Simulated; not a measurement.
# Amorphous 71TiO₂–29BaO (mol %): pair distribution functions

Amorphous 71TiO₂–29BaO (mol %) at 4.25 g/cm³. 65 atoms were held at 4000 K as a melt, then quenched to 300 K at 10 K/ps, with the pair potential of Pedone and co-workers (2006). After that the atoms were relaxed with LDA in the fixed cell. At this density LDA finds a pressure of −4.8 GPa: the cell would rather shrink. g(r) compares the number of pairs at each distance with that of a uniform spread of atoms; distances are smeared by 0.05 Å. Other pairs aren't drawn.

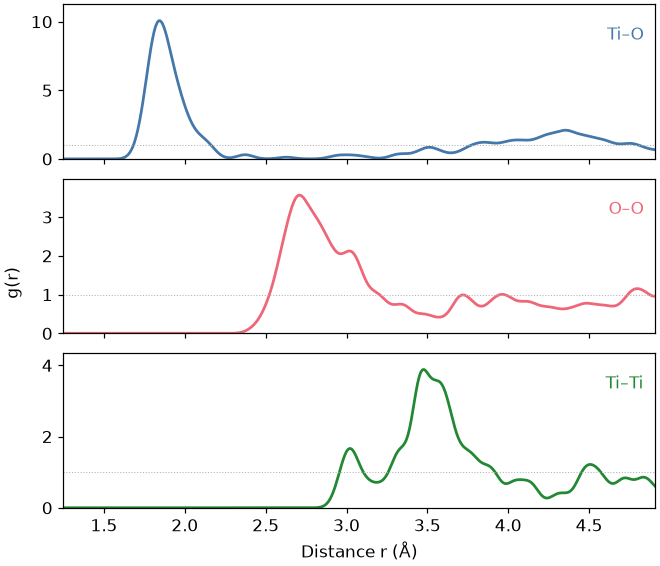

The Ti–O bonds average 1.92 Å, with a spread of 0.15 Å. Any cutoff between 2.63 and 2.92 Å counts the same neighbours: 5.00 for each Ti atom on average. The curves end at 4.9 Å, half the width of the periodic box.

Unless a measurement is named, the values are calculated.

Cost of the run (relaxation of atoms, LDA, Ba7Ti17O41, 65 atoms, k-mesh 1×1×1, cutoff 420 eV): 2 min of wall time on 4 threads of Arm Neoverse V2, shared host.
